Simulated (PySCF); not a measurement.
**C$_{4}$H$_{7}$N$_{2}$ (doublet): density, localisation and related maps**

```xyz
13

C    -2.2023   -0.5890   -0.6884
C    -1.1919   -0.5167    0.1711
C     0.1094    0.1030   -0.1013
N     0.4811    0.6906   -1.2126
C     1.0677    0.0518    0.9286
N     2.2512    0.6798    0.7552
H    -3.1368   -1.0568   -0.4307
H    -2.1390   -0.1835   -1.6858
H    -1.3018   -0.9372    1.1628
H    -0.2432    0.7046   -1.9231
H     0.8754   -0.4319    1.8723
H     2.3749    1.0260   -0.1875
H     3.0510    0.4597    1.3216
```

Geometry: GFN2-xTB.

The calculation used PySCF 2.14.0, density-fitted response routines, UKS B3LYP, pcH-1 on C H N, non-relativistic, mean-field spin-orbit, GIAO.

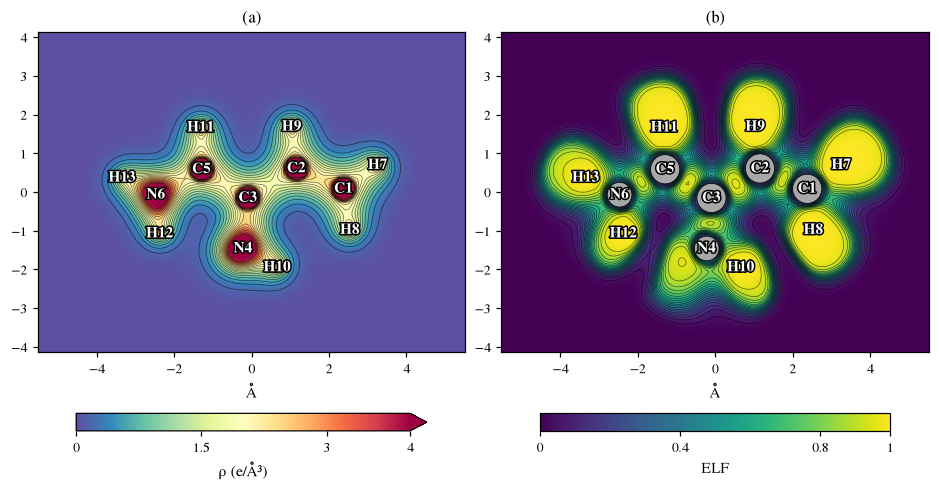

Figure 1. (a) electron density; (b) ELF on the plane of atoms C2, C3 and C5. Grey discs cover the atomic cores in the ELF map.

Q: What do the fields say about this system?

A:
- The plane passes through C, N and H nuclei.
- C–N (1.31 Å): ρ at the midpoint is about 2.6 e/Å³; the ELF peaks at about 0.90 between the atoms: a covalent bond.
- C–C (1.33 Å): ρ is about 2.3 e/Å³ halfway; the ELF peaks at about 0.95 between the atoms; a multiple bond.
- N–H (1.00 Å): ρ is about 2.9 e/Å³ halfway; the ELF climbs to about 1 towards the hydrogen, as it does in any bond to H; an ordinary covalent bond to hydrogen.
- C–N (1.35 Å): ρ is about 2.3 e/Å³ halfway; the ELF peaks at about 0.90 between the atoms, as expected for a covalent bond.
- C–C (1.41 Å): ρ at the midpoint is about 2.1 e/Å³; the ELF peaks at about 0.95 between the atoms: a covalent bond.
- The ELF also peaks beside N4, away from the bonds: non-bonding electrons, paired or unpaired.

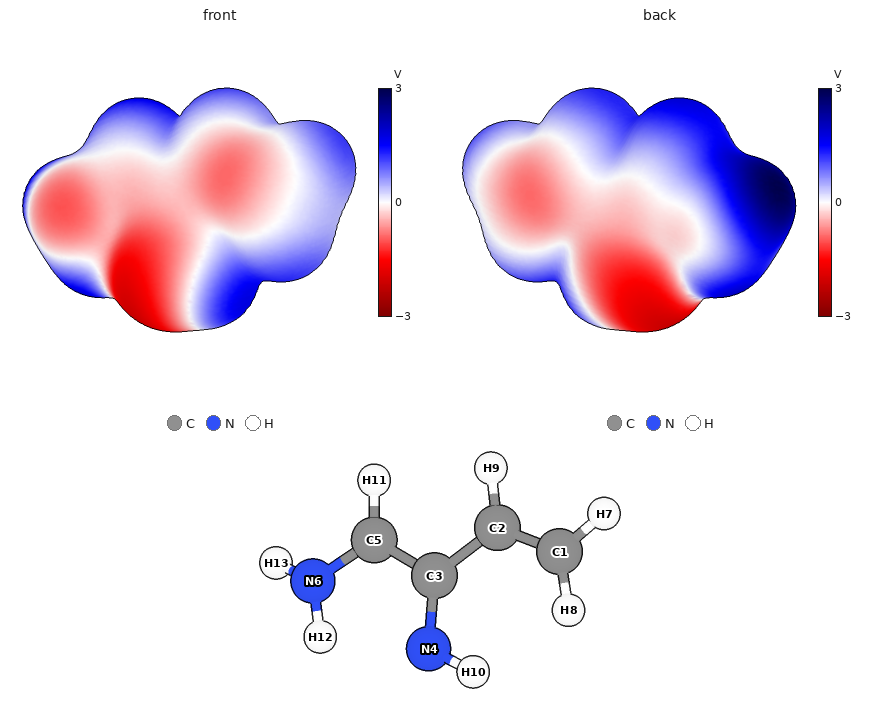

Figure 2. The molecular electrostatic potential painted on the density surface at 0.004 e/bohr³, seen from the front and from behind; red is negative and blue positive. The bare structure is drawn below in the same view.

Q: Where is the surface potential most negative and most positive?

A: The most negative region (about −2.0 V) lies over N4, the most positive (about +2.9 V) over H13. N4 is a likely acceptor of a hydrogen bond.

The PySCF run behind this (13 atoms in its input) needed 38 s of wall time on one thread of Arm Neoverse V1, with a peak memory of 0.85 GiB. The host was shared with other jobs.
